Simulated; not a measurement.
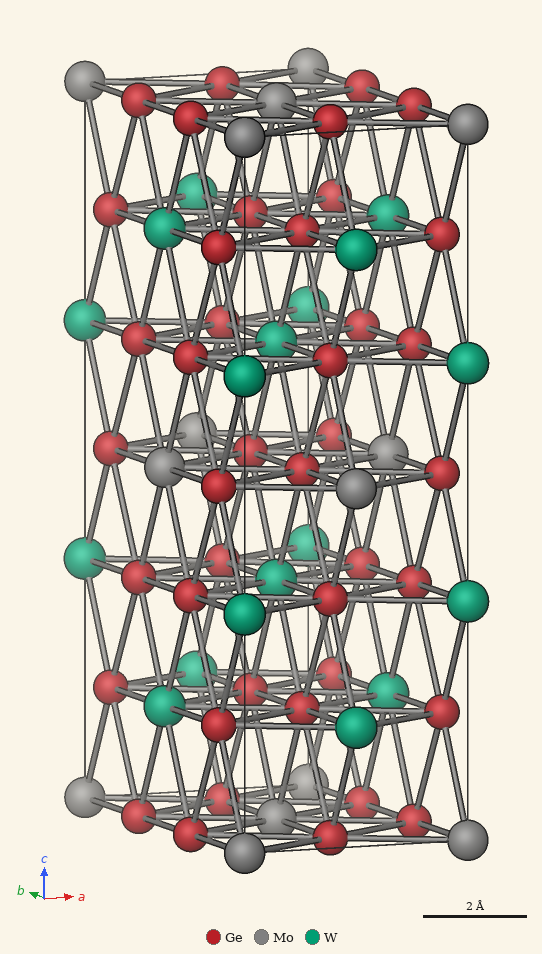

The figure gives a ball-and-stick picture of the atoms, viewed slightly off an axis. Atoms at the boundary of the conventional unit cell (the box) are drawn once for each face, edge or corner they touch.

Ge₆MoW₂, space group Fmmm (No. 69), a = 4.724 Å, b = 8.288 Å, c = 14.176 Å, α = 90.00°, β = 90.00°, γ = 90.00°. Its origin is a structure type filled with these elements by a generator (whether the compound takes this form wasn't checked). Earlier steps of the study may have refined or changed the cell and positions. It was run through an electronic-structure code as a DFT input.

This one geometry was computed with an electronic-structure code (DFT, plane waves, PAW) at three levels of theory: r2SCAN, LDA and PBE.

Question: Which level gives the highest pressure at this volume, and what does that say about its equilibrium volume?

Answer: Highest: PBE (0.0 GPa), which points to the largest equilibrium volume. Lowest, with the smallest volume: LDA (-9.7 GPa). Levels within 0.5 GPa of each other can't be told apart.

Question: How does the band gap change with the level of theory?

Answer: All levels give a metal.

Question: Collect the results in a table.

Answer:
| level | cutoff (eV) | k-mesh of the run's cell | gap (eV) | pressure (GPa) |
| --- | --- | --- | --- | --- |
| r2SCAN | 500 | 10×10×10 | metal | -4.4 |
| LDA | 420 | 10×10×10 | metal | -9.7 |
| PBE | 420 | 10×10×10 | metal | 0.0 |

Gaps are taken on the k-mesh, the band path or extra points of each run.

Wall times with 9 atoms in the input: LDA single point, 6.2 min; PBE single point, 7.5 min; r2SCAN single point, 10 min. They ran on one thread of Intel Xeon at 2.7 GHz. Launch command: `dft run input.yaml --threads 1 --pin off --max-ram 2560MiB --backend cpu --events-out ev --progress --plain --runs-dir out`. The times give a sense of scale, and aren't a controlled comparison. The hosts were shared with other jobs. The program was a development build.
